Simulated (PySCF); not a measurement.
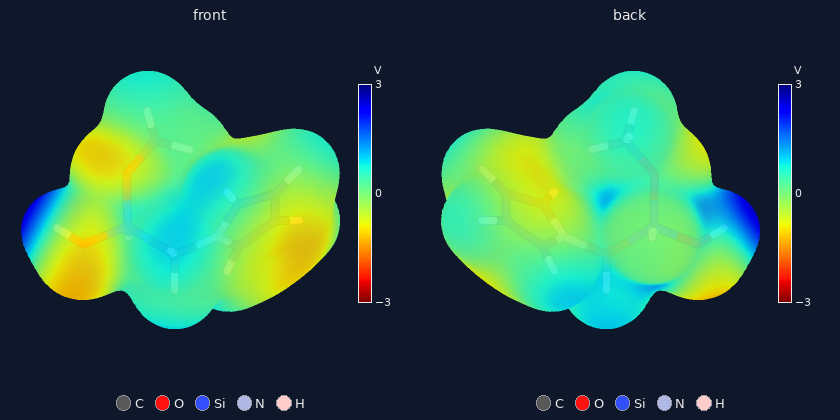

Figure 1: C$_{6}$H$_{11}$NO$_{2}$Si. The molecular electrostatic potential painted on the density surface at 0.002 e/bohr³, seen from the front and from behind; the colour scale runs from red (negative) to blue (positive).

Geometry: GFN2-xTB.

Theory: PySCF, PBE0/pcSseg-1, SCF density, gas phase, non-relativistic.

```yaml
atoms:
  - { symbol: C, position_ang: [-1.9368, 0.0327, 1.3518] }
  - { symbol: O, position_ang: [-2.0970, -0.5334, 0.0811] }
  - { symbol: Si, position_ang: [-1.4190, -0.1403, -1.3383] }
  - { symbol: O, position_ang: [-2.0936, -1.1356, -2.4198] }
  - { symbol: C, position_ang: [0.4551, -0.5367, -1.4135] }
  - { symbol: N, position_ang: [1.1776, 0.1120, -0.3510] }
  - { symbol: C, position_ang: [1.4831, -0.4412, 0.8484] }
  - { symbol: C, position_ang: [2.0666, 0.5155, 1.6387] }
  - { symbol: C, position_ang: [2.1059, 1.7009, 0.8832] }
  - { symbol: C, position_ang: [1.5430, 1.4174, -0.3338] }
  - { symbol: H, position_ang: [-2.4114, 1.0155, 1.3896] }
  - { symbol: H, position_ang: [-0.8819, 0.1408, 1.6094] }
  - { symbol: H, position_ang: [-2.4195, -0.6290, 2.0719] }
  - { symbol: H, position_ang: [-1.6481, 1.2692, -1.6596] }
  - { symbol: H, position_ang: [-3.0180, -1.3621, -2.3553] }
  - { symbol: H, position_ang: [0.6151, -1.6139, -1.3302] }
  - { symbol: H, position_ang: [0.8787, -0.2260, -2.3701] }
  - { symbol: H, position_ang: [1.2752, -1.4744, 1.0514] }
  - { symbol: H, position_ang: [2.4267, 0.3807, 2.6398] }
  - { symbol: H, position_ang: [2.5045, 2.6462, 1.1950] }
  - { symbol: H, position_ang: [1.3850, 2.0447, -1.1891] }
```

**Where is the surface potential most negative and most positive?**

The most negative region (about −1.3 V) lies over O4, the most positive (about +2.4 V) over H15. O4 is a likely acceptor of a hydrogen bond.

Time and hardware: the PBE0/pcSseg-1 NMR shielding run behind this (21 atoms in its input) took 47 s of wall time on one thread of Intel Xeon 6975P-C, with a peak memory of 1.1 GiB. The host was shared with other jobs, which can slow a run.
